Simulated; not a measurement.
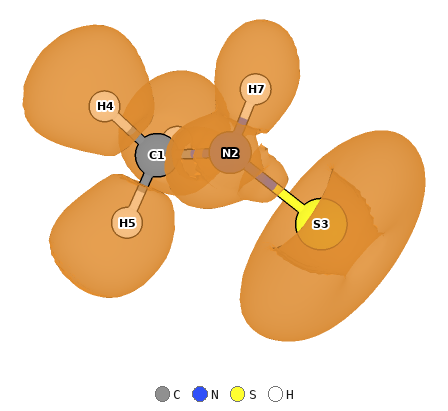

The picture shows: CH₄NS (charge −1). Isosurface of the electron localisation function at 0.75 (orange), seen at a tilt. Core shells and regions of very low density are left out.

Geometry: PBE0-D3(BJ)/def2-SVPD; the highest occupied orbital lies above zero, a sign that basis and functional describe the outermost electron poorly.

Computed with an electronic-structure code, isolated molecule in a Gaussian basis; Kohn-Sham density functional theory, functional PBE0.

```yaml
atoms:
  - { symbol: C, position_ang: [0.1449, 0.5541, 1.0650] }
  - { symbol: N, position_ang: [0.5994, -0.3125, 0.0107] }
  - { symbol: S, position_ang: [0.5054, -2.0457, 0.4550] }
  - { symbol: H, position_ang: [0.1482, 1.6086, 0.7229] }
  - { symbol: H, position_ang: [0.8336, 0.4716, 1.9212] }
  - { symbol: H, position_ang: [-0.8717, 0.3080, 1.4508] }
  - { symbol: H, position_ang: [-0.0105, -0.1960, -0.7932] }
```

### Describe the localisation domains.

The ELF exceeds this value in three regions around hydrogen nuclei, one ring or bowl of non-bonding electrons around S and one joined region spread over several atoms (H, N), in which their bonds and any lone pairs are merged.

Values along some short contacts:
C–N (1.44 Å): the ELF peaks at about 0.95 between the atoms; localised, covalent bonding. S–N (1.79 Å): the ELF peaks at about 0.85 between the atoms, as expected for localised, covalent bonding.

Timing: the run behind this (7 atoms in its input) took 5.4 s (wall time) on one thread of Arm Neoverse V1. Launch command: `dft run input.yaml --threads 1 --pin off --max-ram 2610MiB --events-out events.jsonl --progress --plain --runs-dir runs`. The host was shared, and the program was a development build.
